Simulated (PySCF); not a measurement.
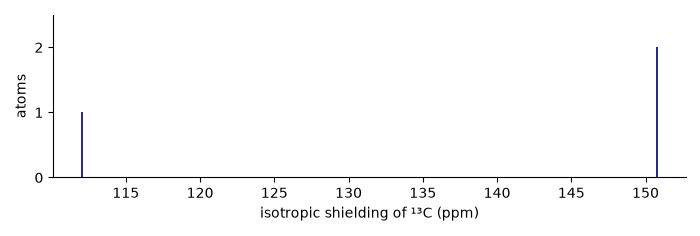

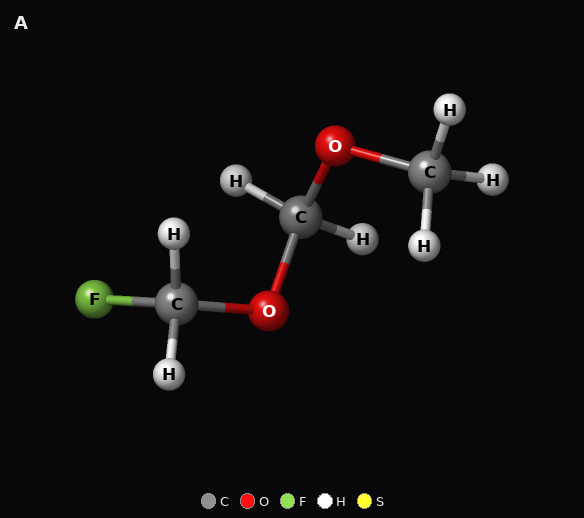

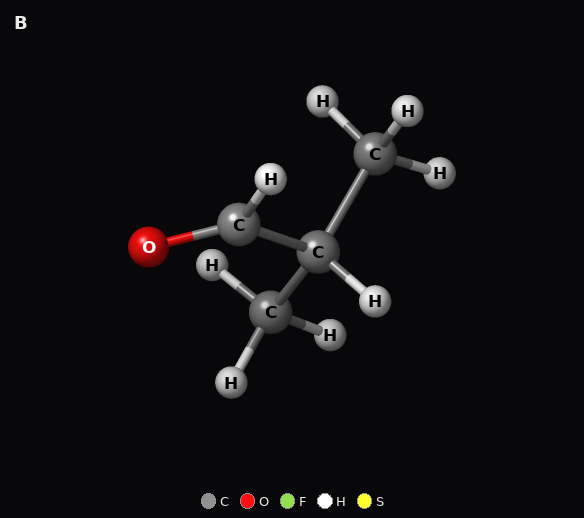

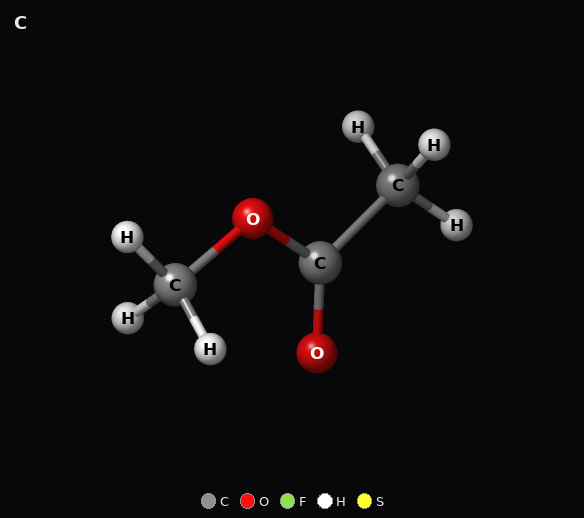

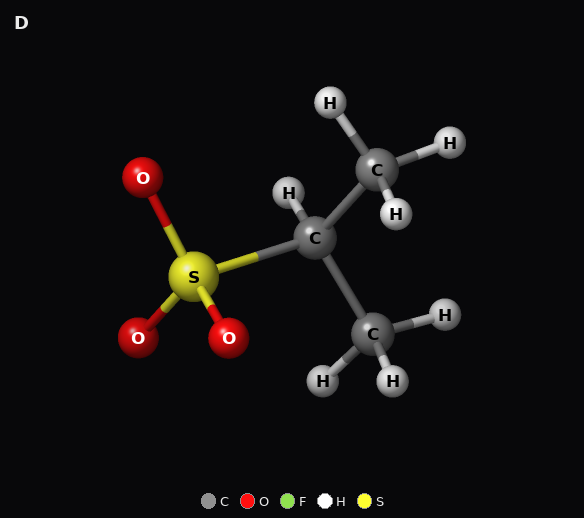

The sticks are computed shieldings of one of the molecules, for one fixed geometry (PBE0-D3(BJ)/def2-SVP) without averaging over rotations. Low shielding means a high chemical shift. Method: GIAO WP04/pcSseg-2 NMR shielding, non-relativistic, gas phase (PySCF 2.14.0).

Which molecule gives this pattern?

D, `CC(C)S(=O)(=O)[O-]`. Its 3 C atoms give lines at 112.0, 150.8 (2 atoms) ppm.

Timing: 4 timed runs behind this (WP04/pcSseg-2 NMR shielding; inputs of 11 to 14 atoms) took 38 to 99 s of wall time each, on one thread (processor not recorded).
